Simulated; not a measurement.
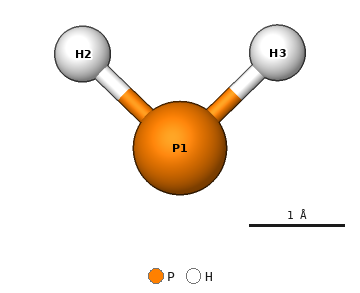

The structure (ball-and-stick view, seen on its broad side; atoms are numbered from 1 in the order of the input).

## Run report: PH₂, single-point calculation

System: PH₂, multiplicity 2.
Method: MP2/def2-SVP, UHF.

The geometry was optimised with B3LYP/def2-SVP.

Input:
```yaml
crystal:
  periodic: [false, false, false]
  atoms:
    - {symbol: P, position_ang: [-0.942033, -0.826496, 1.275339]}
    - {symbol: H, position_ang: [-0.303955, -1.594477, 2.306105]}
    - {symbol: H, position_ang: [-1.614112, -1.989127, 0.769356]}
basis:
  gaussian:
    orbitals: def2-SVP
magnetization:
  spin_polarized: true
  initial_magnetization: 1
correlation:
  method: mp2
  frozen_orbitals: {H: 0, P: 5}
```

Hardware: 1 thread of Arm Neoverse V1, 24 GiB of memory available, shared host.

Launched with:
```bash
dft run molecule.yaml --threads 1 --pin off --max-ram 3480MiB --events-out events.jsonl --progress --plain --runs-dir runs
```

What the program printed:
```
Functional definition: HF
  name "HF"
  exchange = exact_x
  correlation = 0
264 factors; integrals over basis functions are off by at most 8.4e-4 eV
mean field evaluation 1: about -9299.4298 eV, gradient 6.2e0 eV
mean field evaluation 2: about -9299.4304 eV, gradient 6.2e0 eV
mean field evaluation 4: about -9299.8497 eV, gradient 4.8e-1 eV
mean field evaluation 8: about -9299.8535 eV, gradient 1.9e-6 eV
mean field -9299.85351892 eV, -341.7633131533 hartree, gradient 3.9e-6 eV, S^2 0.763326; 0 other end points of the search recorded, 0 dependent functions left out
5 core orbitals not correlated: weight in the atoms' cores, before any rotation towards them, 1.000 or more for the frozen orbitals, at most 0.000 for the correlated occupied ones
reference -9299.85351892 eV, -341.7633131533 hartree; 4, 3 occupied and 19, 20 virtual orbitals, 264 factors
second order -2.88139846 eV of doubles, -0.00000000 eV of singles
Total energy: -9302.73491739 eV, -341.8692025938 hartree
```

Key numbers:

```tsv
quantity	value
outcome	converged
total energy	−341.869203 hartree
SCF energy	−341.763313 hartree
MP2 energy	−341.869203 hartree
correlation energy	−0.105889 hartree
basis functions	28
⟨S²⟩	0.763
SCF solution under orbital rotations	stable
peak memory	0.083 GiB
```

Time and hardware: the run behind this (3 atoms in its input) took 0.1 s of wall time on one thread of Arm Neoverse V1. The machine was shared, so the time is rough. The program was a development build.
